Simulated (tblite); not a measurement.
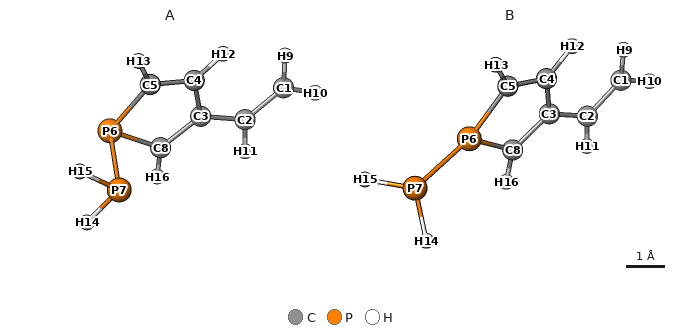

Two geometries of C6H8P2, drawn at one scale. One is the start of a relaxation, the other its converged end. Style: ball-and-stick. Shown from a free direction.

All numbers below come from GFN2-xTB geometry optimisation, gas phase (tblite). 

### Which of the two is the end point?

Structure A is the relaxed one. Over 118 geometry steps the energy falls by 2.569 eV. The atom that moves furthest after the best rigid fit is H15 (1.83 Å). Largest moves by element: H 1.83 Å, P 1.19 Å, C 0.49 Å. Some distances before and after: C3–C4 1.346 → 1.446 Å, P6–C8 1.866 → 1.793 Å, C5–P6 1.759 → 1.802 Å, P6–P7 2.216 → 2.175 Å. Among the angles between lasting bonds that change: C5–P6–P7 140.4° → 97.8°, P7–P6–C8 132.3° → 98.7°, P6–P7–H14 115.7° → 92.5°.

Run time: the GFN2-xTB geometry optimisation behind this (16 atoms in its input) took 1.6 s (wall time) on one thread of Arm Neoverse N1, with a peak memory of 0.18 GiB. The host was shared, so the time is rough.
